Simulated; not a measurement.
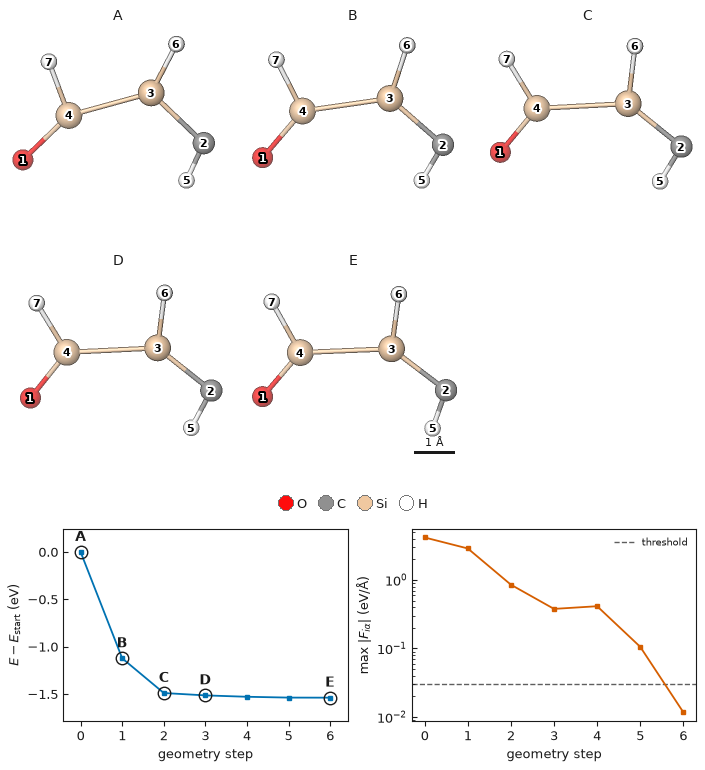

Frames of a relaxation of CH₃OSi₂ (charge −1), marked on the history of the run. A ball-and-stick model, seen at a tilt.



All numbers below come from RKS PBE-D4/def2-SVPD.

Input
```yaml
crystal:
  periodic: [false, false, false]
  atoms:
    - {symbol: O, position_ang: [-0.936029, -3.562188, 0.334391]}
    - {symbol: C, position_ang: [-0.408438, 0.806828, -1.170358]}
    - {symbol: Si, position_ang: [0.254678, 0.084811, 0.432056]}
    - {symbol: Si, position_ang: [-0.133599, -2.051154, 0.788024]}
    - {symbol: H, position_ang: [-0.946380, 0.034631, -1.784550]}
    - {symbol: H, position_ang: [0.963171, 1.157797, 1.211973]}
    - {symbol: H, position_ang: [0.606977, -1.979593, 2.134742]}
basis:
  gaussian: {orbitals: def2-SVPD}
total_charge: -1
hamiltonian: {xc: pbe, dispersion: d4}
relax: {f_tol: 0.03, max_steps: 250}
```

Command:
```bash
dft run in.yaml --threads 2 --pin off --events-out ev --progress --plain --max-ram 4352MiB
```

Describe the path.

Answer. After 6 geometry steps the energy has fallen by 1.537 eV. Largest force component: 4.2 eV/Å at the start, 0.012 eV/Å at the end. The largest move after the best rigid fit is that of H6, 0.35 Å. Largest moves by element: H 0.35 Å, Si 0.32 Å, O 0.28 Å, C 0.19 Å. Among the contacts that change: O1–Si4 1.770 → 1.584 Å, Si3–Si4 2.200 → 2.327 Å, C2–Si3 1.878 → 1.752 Å, Si3–H6 1.504 → 1.522 Å. Among the angles between lasting bonds that change: Si4–Si3–H6 133.8° → 102.4°, Si3–Si4–H7 90.7° → 112.5°, C2–Si3–Si4 116.7° → 136.9°. Cost: 12 s on 2 threads of Intel Xeon 6975P-C, with other jobs on the host. From step 0 to 1: H7 moves most (0.19 Å), energy −1.122 eV. From step 1 to 2: H6 moves most (0.19 Å), energy −0.366 eV. From step 2 to 3: C and H atoms move most (0.06 Å), energy −0.025 eV. From step 3 to 6: H5 moves most (0.16 Å), energy −0.024 eV.
